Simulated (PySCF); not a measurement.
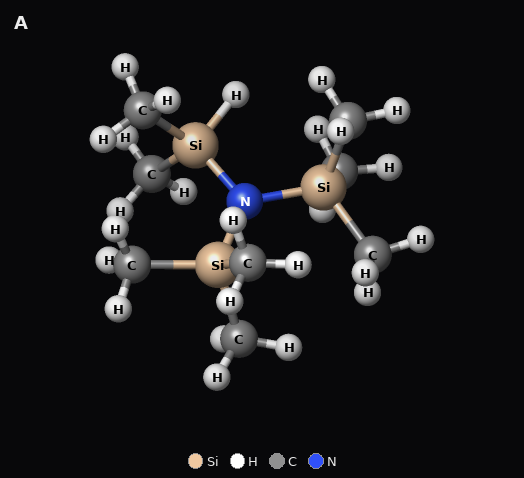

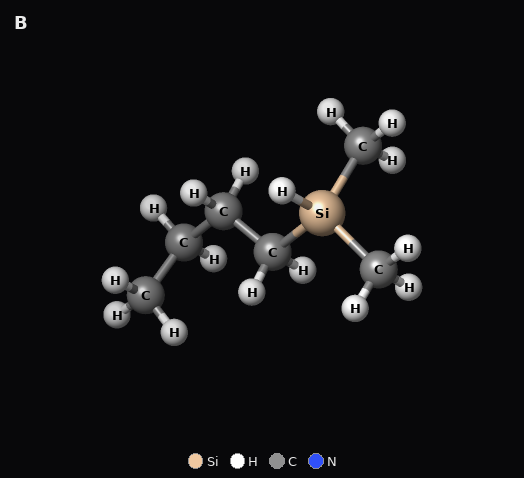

Two related species, optimised with PBE0-D3(BJ)/def2-SVP; properties computed with PySCF 2.14.0. Both: charge 0, singlet.

Identify both.

A is SiHMe2(N(SiMe3)2) (C[SiH](C)N([Si](C)(C)C)[Si](C)(C)C), B is SiHMe2(nBu) (CCCC[SiH](C)C).

Compare them. With PBE0/pcSseg-1: dipole moment (D), HOMO–LUMO gap (eV), HOMO energy (Kohn–Sham orbital) (eV). With B3LYP/def2-SVPD: lowest vertical singlet excitation (eV), mean static polarisability (bohr³).

```json
{"quantity": "dipole moment (D)", "A": "0.48", "B": "0.58"}
{"quantity": "HOMO–LUMO gap (eV)", "A": "7.65", "B": "9.31"}
{"quantity": "HOMO energy (Kohn–Sham orbital) (eV)", "A": "−6.81", "B": "−8.01"}
{"quantity": "lowest vertical singlet excitation (eV)", "A": "5.98", "B": "7.30"}
{"quantity": "mean static polarisability (bohr³)", "A": "179.1", "B": "103.3"}
```

Each is one conformer, and no frequency run is at hand to confirm it as a minimum.

Cost: 6 timed runs behind this (inputs of 23 to 37 atoms) took 26 s to 8.5 min of wall time each (median 78 s), on 2 threads of Intel Xeon 6975P-C or Intel Xeon Platinum 8488C. The hosts were shared, so the times are rough.
